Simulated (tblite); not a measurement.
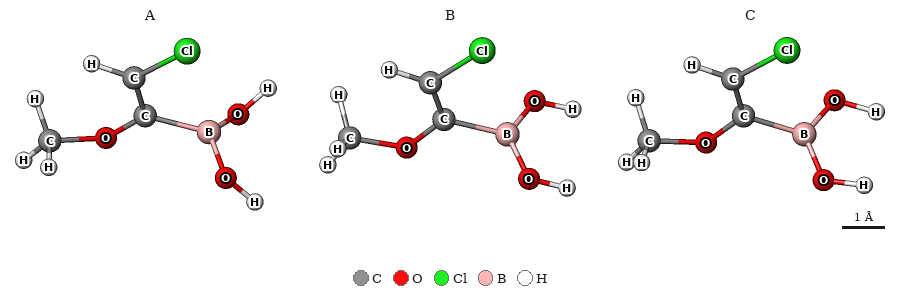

3 geometries from one relaxation of C$_{3}$H$_{6}$BClO$_{3}$, in shuffled order. A ball-and-stick model, seen from a free direction.

Theory: tblite 0.8.0, GFN2-xTB geometry optimisation, gas phase. 

Order the frames from highest to lowest energy.

A, C, B. They are steps 0, 14, 67, at +1.138 eV, +0.381 eV relative to the last. The largest moves after the best rigid fit, 0.53 Å, are those of H atoms. Largest moves by element: H 0.53 Å, O 0.41 Å, C 0.18 Å, B 0.12 Å, Cl 0.12 Å. Near-neighbour distances that change, for instance: B–O 1.464 → 1.346 Å, B–O 1.441 → 1.346 Å, C–Cl 1.752 → 1.722 Å, H–O 0.988 → 0.959 Å. Bond angles that change, for instance: O–C–B 122.6° → 114.2°, C–C–B 113.8° → 121.4°, C–C–H 119.9° → 127.5°. Groups turn about B–O by about 75°, C–O by about 25°, B–O by about 25°. The energy falls by 1.138 eV in 67 geometry steps.

Cost: the GFN2-xTB geometry optimisation behind this (14 atoms in its input) took 0.75 s of wall time on one thread of Arm Neoverse N1, with a peak memory of 0.18 GiB. The host was shared, so the time is rough.
